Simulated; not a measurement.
**C3H6F2O (SMILES CC(O)(F)CF): density, localisation and related maps**

Input

```
crystal:
  periodic: [false, false, false]
  atoms:
    - { symbol: C, position_ang: [1.36759, -0.12988, 0.17661] }
    - { symbol: C, position_ang: [-0.00912, 0.31673, -0.3175] }
    - { symbol: O, position_ang: [-0.2357, 1.63448, 0.11067] }
    - { symbol: F, position_ang: [-0.01988, 0.2686, -1.70431] }
    - { symbol: C, position_ang: [-1.10805, -0.60345, 0.23022] }
    - { symbol: F, position_ang: [-0.92403, -1.89942, -0.21945] }
    - { symbol: H, position_ang: [1.40828, -0.10867, 1.28691] }
    - { symbol: H, position_ang: [1.59307, -1.15929, -0.17485] }
    - { symbol: H, position_ang: [2.14904, 0.55327, -0.2191] }
    - { symbol: H, position_ang: [-1.0191, 1.97408, -0.39613] }
    - { symbol: H, position_ang: [-1.09951, -0.59775, 1.34133] }
    - { symbol: H, position_ang: [-2.10258, -0.24869, -0.11442] }
basis:
  gaussian:
    orbitals: "6-31G*"
hamiltonian:
  xc: pbe
output:
  orbitals: {}
```

Run with:

```sh
python
```

The calculation used SCF PBE, Gaussian basis.

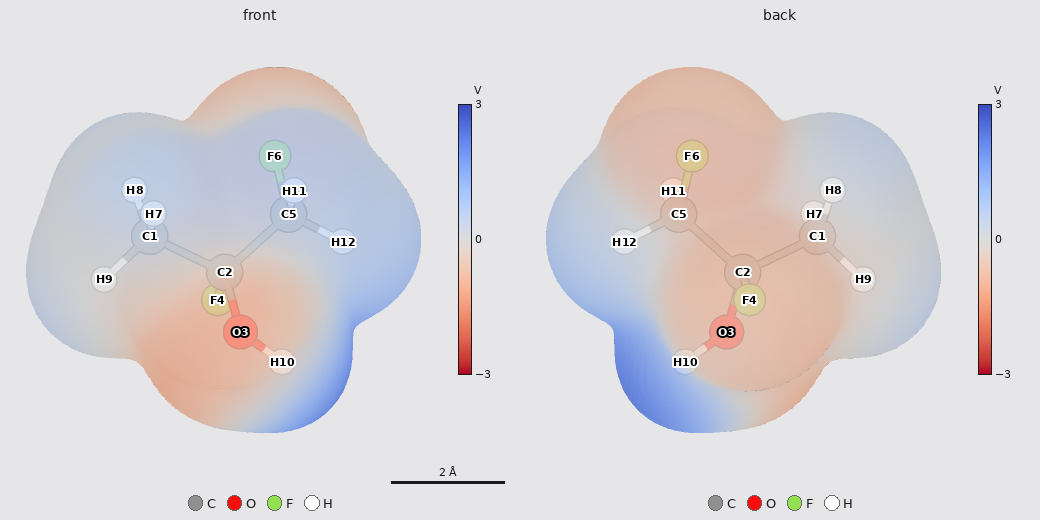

Figure 1. The electrostatic potential painted on the density surface at 0.001 e/bohr³, seen from the front and from behind; red is negative and blue positive.

Where is the surface potential most negative and most positive?

Answer. The most negative region (about −1.0 V) lies over O3, the most positive (about +2.1 V) over H10. O3 is a likely acceptor of a hydrogen bond.

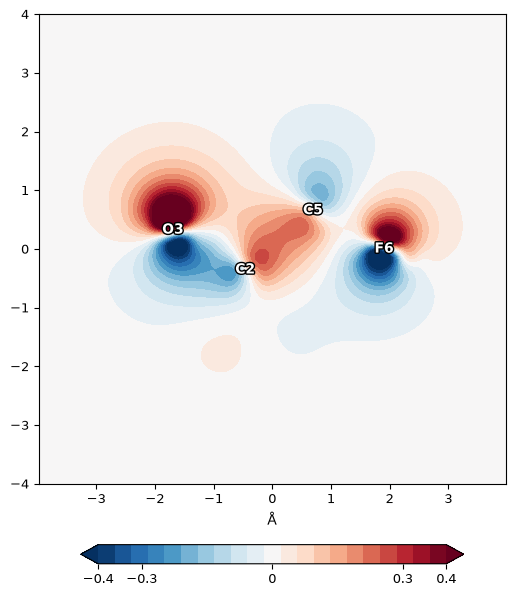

Figure 2. The HOMO−1 on the plane of atoms C2, C5 and F6 (values in Å⁻³ᐟ²; the overall sign is arbitrary).

Where does this orbital lie, and at what energy?

Answer. By Hirshfeld shares it lies mainly on F6 (about 30 %), O3 (about 20 %), F4 (about 15 %), C5 (about 10 %) and H11 (about 10 %); largely a combination of lone pairs on F6, O3 and F4. Its energy is −7.59 eV.

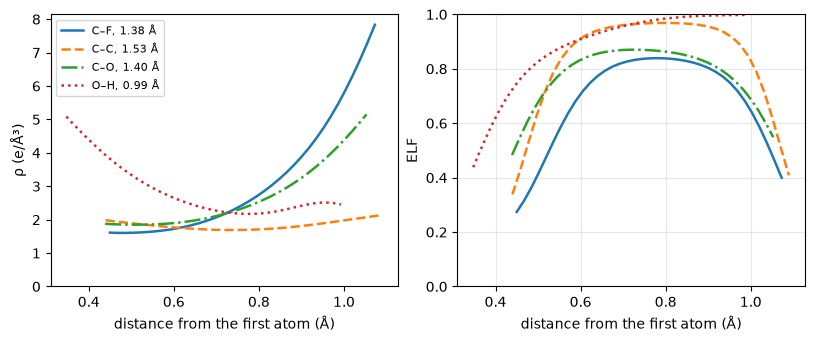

Figure 3. Total electron density and electron localisation function along straight lines between neighbouring atoms. The curves leave out the atomic cores.

Compare the contacts.

Answer. C–F (1.38 Å): ρ at the midpoint is about 2 e/Å³, with its minimum of 1.6 e/Å³ about 0.5 Å from C; the ELF peaks at about 0.85 between the atoms (a polar covalent bond).
C–C (1.53 Å): ρ is about 1.7 e/Å³ halfway; the ELF peaks at about 0.95 between the atoms, as expected for localised, covalent bonding.
C–O (1.40 Å): the density is about 2.1 e/Å³ at the midpoint, with its minimum of 1.8 e/Å³ about 0.5 Å from C; the ELF peaks at about 0.85 between the atoms (a shared but strongly polarised pair).
O–H (0.99 Å): ρ at the midpoint is about 3.4 e/Å³; the ELF climbs to about 1 towards the hydrogen, as it does in any bond to H: a covalent bond by its length.

Run time: the run behind this (12 atoms in its input) took 3.1 s (wall time) on one thread of Intel Xeon Platinum 8259CL (Skylake/Cascade Lake). The host was shared with other jobs. The program was a development build.
